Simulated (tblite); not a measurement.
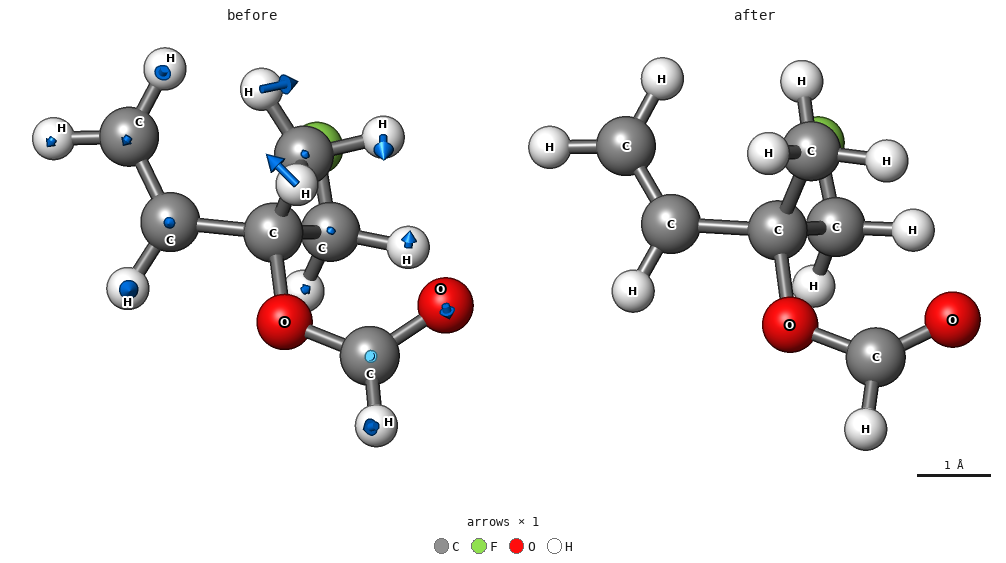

The structure of C$_{6}$H$_{9}$FO$_{2}$ before (left) and after (right) a relaxation, at one scale. The blue arrows give the displacements, at their true length.

A ball-and-stick model, seen from a free direction.

All numbers below come from GFN2-xTB geometry optimisation, gas phase in tblite 0.8.0. 

> Summarise the run.

The atom that moves furthest after the best rigid fit is an H atom (0.65 Å). Largest moves by element: H 0.65 Å, O 0.25 Å, C 0.18 Å, F 0.10 Å. Near-neighbour distances that change, for instance: C–O 1.273 → 1.196 Å, C–O 1.364 → 1.316 Å, C–H 1.134 → 1.087 Å, C–C 1.481 → 1.511 Å. Among the angles between lasting bonds that change: O–C–H 123.0° → 107.7°, O–C–O 118.7° → 128.7°, C–C–H 115.3° → 109.2°. Among other motions, groups turn about C–C by about 35°. The energy falls by 77.3 kJ/mol in 75 geometry steps. Cost: 0.52 s on 1 thread of Intel(R) Xeon(R) Platinum 8559C (shared host).
